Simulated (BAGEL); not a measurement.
**CH7BSi2 (SMILES CB1[SiH2][SiH2]1): a chain of runs**

We compute a series of 15 runs (B3LYP/def2-SV(P), RI-MP2/def2-SV(P)) of CH7BSi2. 

Program for the calculation: BAGEL 1.2.2.

2 further runs of the same task are left out: 2 set aside as unsound or not needed.

## (1) Starting point

The species is CH7BSi2 (11 atoms), meant as a singlet with charge 0. SMILES: `CB1[SiH2][SiH2]1`. One bond was lengthened or shortened from a relaxed shape.

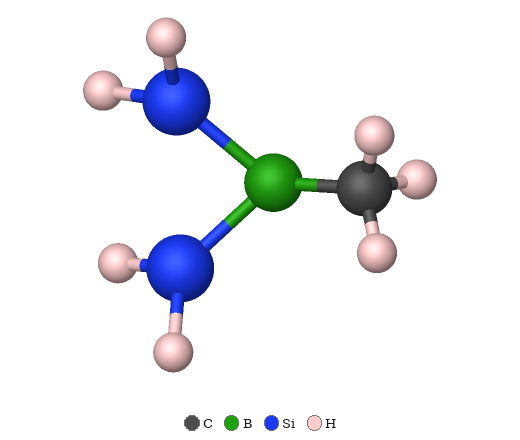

The structure, seen from a chosen angle (carbon dark grey, boron green, silicon blue, hydrogen pink).

## (2) A single-point energy at B3LYP/def2-SV(P) (density fitting with svp-jkfit) (run 1)

The input, job.json:

```json
{ "bagel": [

{
  "title": "molecule",
  "basis": "def2-sv_p_.json",
  "df_basis": "svp-jkfit",
  "angstrom": false,
  "geometry": [
    { "atom": "C", "xyz": [    -0.63801500,     2.99570724,     0.14114553 ] },
    { "atom": "B", "xyz": [    -0.99082687,     0.06568688,    -0.07825167 ] },
    { "atom": "Si", "xyz": [    -0.10378943,    -2.56405599,     2.21965530 ] },
    { "atom": "Si", "xyz": [     0.25809312,    -2.25092838,    -2.53905303 ] },
    { "atom": "H", "xyz": [     0.17362237,     3.61610432,     1.93506254 ] },
    { "atom": "H", "xyz": [    -2.54172510,     3.81887194,     0.04968279 ] },
    { "atom": "H", "xyz": [     0.42949128,     3.83569050,    -1.41315420 ] },
    { "atom": "H", "xyz": [    -1.04487304,    -5.19587757,     2.04504460 ] },
    { "atom": "H", "xyz": [     1.51778456,    -2.23675543,     4.49583042 ] },
    { "atom": "H", "xyz": [     2.20205439,    -1.64602704,    -4.48131354 ] },
    { "atom": "H", "xyz": [    -0.53139099,    -4.48091859,    -2.80473151 ] }
  ]
},

{
  "title": "ks",
  "xc_func": "b3lyp"
},

{
  "title": "print",
  "file": "orbitals.molden",
  "orbitals": true
}

]}
```

The basis set def2-SV(P) is read from a file made from the Basis Set Exchange's data (not shown).

Command:

```sh
BAGEL_NUM_THREADS=1 BAGEL job.json > job.out
```

What it wrote:

```text
* using 1 threads per process

  ===============================================================
  ===============================================================

  *** Geometry ***

  { "atom" : "C", "xyz" : [     -0.638015,      2.995707,      0.141146 ] },
  { "atom" : "B", "xyz" : [     -0.990827,      0.065687,     -0.078252 ] },
  { "atom" : "Si", "xyz" : [     -0.103789,     -2.564056,      2.219655 ] },
  { "atom" : "Si", "xyz" : [      0.258093,     -2.250928,     -2.539053 ] },
  { "atom" : "H", "xyz" : [      0.173622,      3.616104,      1.935063 ] },
  { "atom" : "H", "xyz" : [     -2.541725,      3.818872,      0.049683 ] },
  { "atom" : "H", "xyz" : [      0.429491,      3.835691,     -1.413154 ] },
  { "atom" : "H", "xyz" : [     -1.044873,     -5.195878,      2.045045 ] },
  { "atom" : "H", "xyz" : [      1.517785,     -2.236755,      4.495830 ] },
  { "atom" : "H", "xyz" : [      2.202054,     -1.646027,     -4.481314 ] },
  { "atom" : "H", "xyz" : [     -0.531391,     -4.480919,     -2.804732 ] },

  Number of auxiliary basis functions:      532

  Since a DF basis is specified, we compute 2- and 3-index integrals:
    o Being stored without compression. Storage requirement is 0.026 GB

  Number of basis functions:       78
  Number of electrons      :       46

    * METHOD: MOLECULE                             0.29

  *** Kohn-Sham DFT ***

    * Removing 20733 points whose weight is below 1.00e-10
    * Grid points: 143233

  === Nuclear Repulsion ===
   182.5804658832

       - DIIS with orbital gradients will be used.

  === KS iteration (b3lyp / def2-sv_p_.json) ===
      0       -613.45561904          0.13365899           0.52
      1       -592.05428217          0.14302997           0.50
      2       -617.21845099          0.10631332           0.50
      3       -636.91343778          0.10465851           0.50
      4       -644.97125996          0.03660937           0.48
      5       -645.25274015          0.03282135           0.49
      6       -645.68474097          0.01683026           0.49
      7       -645.76651768          0.01260881           0.50
      8       -645.83584924          0.00552336           0.49
      9       -645.85200721          0.00066696           0.49
     10       -645.85217129          0.00039997           0.49
     11       -645.85225351          0.00006195           0.49
     12       -645.85225488          0.00003415           0.48
     13       -645.85225569          0.00000822           0.47
     14       -645.85225571          0.00000584           0.48
     15       -645.85225573          0.00000120           0.48
     16       -645.85225573          0.00000071           0.48
     17       -645.85225573          0.00000022           0.49
     18       -645.85225573          0.00000008           0.49
     19       -645.85225573          0.00000003           0.49
     20       -645.85225573          0.00000001           0.49
    * SCF iteration converged.

    * Permanent dipole moment:
           (    0.012223,    -0.013464,     0.019572) a.u.

    * METHOD: KS                                  11.14

    * METHOD: PRINT                                0.02

  ===============================================================
```

It took 12 s on 1 thread of Arm Neoverse V1, shared host; peak memory 0.53 GiB.

## (3) Bond 11-4 at 1.482 A: a single-point energy at RI-MP2/def2-SV(P) (density fitting with svp-jkfit) (run 2)

The input, calc.json:

```json
{ "bagel" : [

{
  "title" : "molecule",
  "basis" : "def2-sv_p_.json",
  "df_basis" : "svp-jkfit",
  "geometry" : [
    { "atom" : "C", "xyz" : [    -0.49869494,     3.38923514,     0.18802964 ] },
    { "atom" : "B", "xyz" : [    -0.85150681,     0.45921479,    -0.03136756 ] },
    { "atom" : "Si", "xyz" : [     0.03553063,    -2.17052809,     2.26653940 ] },
    { "atom" : "Si", "xyz" : [     0.39741318,    -1.85740047,    -2.49216892 ] },
    { "atom" : "H", "xyz" : [     0.31294243,     4.00963223,     1.98194665 ] },
    { "atom" : "H", "xyz" : [    -2.40240504,     4.21239984,     0.09656689 ] },
    { "atom" : "H", "xyz" : [     0.56881134,     4.22921841,    -1.36627010 ] },
    { "atom" : "H", "xyz" : [    -0.90555298,    -4.80234966,     2.09192871 ] },
    { "atom" : "H", "xyz" : [     1.65710462,    -1.84322752,     4.54271452 ] },
    { "atom" : "H", "xyz" : [     2.34137445,    -1.25249914,    -4.43442943 ] },
    { "atom" : "H", "xyz" : [    -0.53139099,    -4.48091859,    -2.80473151 ] }
  ]
},

{ "title" : "hf" },

{ "title" : "mp2", "ncore" : 12 }

]}
```

The basis set def2-SV(P) is read from a file made from the Basis Set Exchange's data (not shown).

Command:

```sh
BAGEL_NUM_THREADS=1 BAGEL calc.json > calc.out
```

What it wrote:

```text
* using 1 threads per process

  ===============================================================
  ===============================================================

  *** Geometry ***

  { "atom" : "C", "xyz" : [     -0.498695,      3.389235,      0.188030 ] },
  { "atom" : "B", "xyz" : [     -0.851507,      0.459215,     -0.031368 ] },
  { "atom" : "Si", "xyz" : [      0.035531,     -2.170528,      2.266539 ] },
  { "atom" : "Si", "xyz" : [      0.397413,     -1.857400,     -2.492169 ] },
  { "atom" : "H", "xyz" : [      0.312942,      4.009632,      1.981947 ] },
  { "atom" : "H", "xyz" : [     -2.402405,      4.212400,      0.096567 ] },
  { "atom" : "H", "xyz" : [      0.568811,      4.229218,     -1.366270 ] },
  { "atom" : "H", "xyz" : [     -0.905553,     -4.802350,      2.091929 ] },
  { "atom" : "H", "xyz" : [      1.657105,     -1.843228,      4.542715 ] },
  { "atom" : "H", "xyz" : [      2.341374,     -1.252499,     -4.434429 ] },
  { "atom" : "H", "xyz" : [     -0.531391,     -4.480919,     -2.804732 ] },

  Number of auxiliary basis functions:      532

  Since a DF basis is specified, we compute 2- and 3-index integrals:
    o Being stored without compression. Storage requirement is 0.026 GB

  Number of basis functions:       78
  Number of electrons      :       46

    * METHOD: MOLECULE                             0.29

  *** RHF ***

  === Nuclear Repulsion ===
   181.4764004495

      * DIIS with orbital gradients will be used.

  === RHF iteration (def2-sv_p_.json) ===
      0       -643.97942474          0.01699749           0.09
      1       -644.11221499          0.00895606           0.09
      2       -644.15346430          0.00178768           0.09
      3       -644.15616443          0.00029859           0.09
      4       -644.15625864          0.00013140           0.09
      5       -644.15628845          0.00005255           0.09
      6       -644.15629393          0.00001719           0.09
      7       -644.15629452          0.00000359           0.09
      8       -644.15629454          0.00000120           0.09
      9       -644.15629454          0.00000050           0.09
     10       -644.15629454          0.00000015           0.09
     11       -644.15629454          0.00000006           0.09
     12       -644.15629454          0.00000002           0.09
     13       -644.15629454          0.00000001           0.09
    * SCF iteration converged.

    * Permanent dipole moment:
           (    0.007177,    -0.048104,    -0.002102) a.u.

    * METHOD: HF                                   1.42

  *** RHF ***

  === Nuclear Repulsion ===
   181.4764004495

      * DIIS with orbital gradients will be used.

  === RHF iteration (def2-sv_p_.json) ===
      0       -644.15629454          0.00000000           0.09
    * SCF iteration converged.

    * Permanent dipole moment:
           (    0.007177,    -0.048104,    -0.002102) a.u.

  === DF-MP2 calculation ===

    * freezing 12 orbitals
    * 3-index integral transformation done
    * assembly done

      MP2 correlation energy:   -0.3805796432      0.04

      MP2 total energy:       -644.5368741840

    * METHOD: MP2                                  0.23

  ===============================================================
```

Wall time 2.1 s (1 thread of Arm Neoverse V1, shared host); peak memory 0.14 GiB.

Runs 3 to 13 aren't shown in full; the table further down has their settings and results.

## (4) Bond 11-4 at 4.150 A: the energy at RI-MP2/def2-SV(P) (density fitting with svp-jkfit) (run 14)

The input, input.json:

```json
{ "bagel" : [

{
  "title" : "molecule",
  "basis" : "def2-sv_p_.json",
  "df_basis" : "svp-jkfit",
  "geometry" : [
    { "atom" : "C", "xyz" : [     1.17315332,     8.11156624,     0.75064079 ] },
    { "atom" : "B", "xyz" : [     0.82034145,     5.18154589,     0.53124359 ] },
    { "atom" : "Si", "xyz" : [     1.70737889,     2.55180301,     2.82915056 ] },
    { "atom" : "Si", "xyz" : [     2.06926144,     2.86493063,    -1.92955777 ] },
    { "atom" : "H", "xyz" : [     1.98479069,     8.73196333,     2.54455780 ] },
    { "atom" : "H", "xyz" : [    -0.73055678,     8.93473094,     0.65917805 ] },
    { "atom" : "H", "xyz" : [     2.24065960,     8.95154950,    -0.80365895 ] },
    { "atom" : "H", "xyz" : [     0.76629528,    -0.08001856,     2.65453986 ] },
    { "atom" : "H", "xyz" : [     3.32895288,     2.87910358,     5.10532567 ] },
    { "atom" : "H", "xyz" : [     4.01322271,     3.46983196,    -3.87181828 ] },
    { "atom" : "H", "xyz" : [    -0.53139099,    -4.48091859,    -2.80473151 ] }
  ]
},

{ "title" : "hf" },

{ "title" : "mp2", "ncore" : 12 }

]}
```

The basis set def2-SV(P) is read from a file made from the Basis Set Exchange's data (not shown).

Command:

```sh
BAGEL_NUM_THREADS=1 BAGEL input.json > input.out
```

What it wrote:

```text
* using 1 threads per process

  ===============================================================
  ===============================================================

  *** Geometry ***

  { "atom" : "C", "xyz" : [      1.173153,      8.111566,      0.750641 ] },
  { "atom" : "B", "xyz" : [      0.820341,      5.181546,      0.531244 ] },
  { "atom" : "Si", "xyz" : [      1.707379,      2.551803,      2.829151 ] },
  { "atom" : "Si", "xyz" : [      2.069261,      2.864931,     -1.929558 ] },
  { "atom" : "H", "xyz" : [      1.984791,      8.731963,      2.544558 ] },
  { "atom" : "H", "xyz" : [     -0.730557,      8.934731,      0.659178 ] },
  { "atom" : "H", "xyz" : [      2.240660,      8.951550,     -0.803659 ] },
  { "atom" : "H", "xyz" : [      0.766295,     -0.080019,      2.654540 ] },
  { "atom" : "H", "xyz" : [      3.328953,      2.879104,      5.105326 ] },
  { "atom" : "H", "xyz" : [      4.013223,      3.469832,     -3.871818 ] },
  { "atom" : "H", "xyz" : [     -0.531391,     -4.480919,     -2.804732 ] },

  Number of auxiliary basis functions:      532

  Since a DF basis is specified, we compute 2- and 3-index integrals:
    o Being stored without compression. Storage requirement is 0.026 GB

  Number of basis functions:       78
  Number of electrons      :       46

    * METHOD: MOLECULE                             0.28

  *** RHF ***

  === Nuclear Repulsion ===
   176.3018052731

      * DIIS with orbital gradients will be used.

  === RHF iteration (def2-sv_p_.json) ===
      0       -643.66258308          0.01707170           0.09
      1       -643.70382667          0.01439383           0.09
      2       -643.87335727          0.00562616           0.09
      3       -643.90393753          0.00173281           0.09
      4       -643.90651843          0.00032879           0.09
      5       -643.90667910          0.00016863           0.09
      6       -643.90673165          0.00009634           0.09
      7       -643.90676084          0.00004217           0.09
      8       -643.90676519          0.00003066           0.09
      9       -643.90676757          0.00001772           0.09
     10       -643.90676880          0.00000997           0.09
     11       -643.90676920          0.00000569           0.09
     12       -643.90676935          0.00000193           0.09
     13       -643.90676936          0.00000097           0.09
     14       -643.90676936          0.00000046           0.09
     15       -643.90676936          0.00000020           0.09
     16       -643.90676936          0.00000011           0.09
     17       -643.90676936          0.00000007           0.09
     18       -643.90676936          0.00000005           0.09
     19       -643.90676936          0.00000003           0.09
     20       -643.90676936          0.00000002           0.09
     21       -643.90676936          0.00000001           0.09
     22       -643.90676936          0.00000001           0.09
    * SCF iteration converged.

    * Permanent dipole moment:
           (   -0.517787,    -1.844310,    -0.642085) a.u.

    * METHOD: HF                                   2.19

  *** RHF ***

  === Nuclear Repulsion ===
   176.3018052731

      * DIIS with orbital gradients will be used.

  === RHF iteration (def2-sv_p_.json) ===
      0       -643.90676936          0.00000000           0.09
    * SCF iteration converged.

    * Permanent dipole moment:
           (   -0.517787,    -1.844312,    -0.642085) a.u.

  === DF-MP2 calculation ===

    * freezing 12 orbitals
    * 3-index integral transformation done
    * assembly done

      MP2 correlation energy:   -0.4472909532      0.04

      MP2 total energy:       -644.3540603153

    * METHOD: MP2                                  0.23

  ===============================================================
```

Wall time 2.9 s (1 thread of Arm Neoverse V1, shared host); peak memory 0.14 GiB.

[end of part 1 of 2]
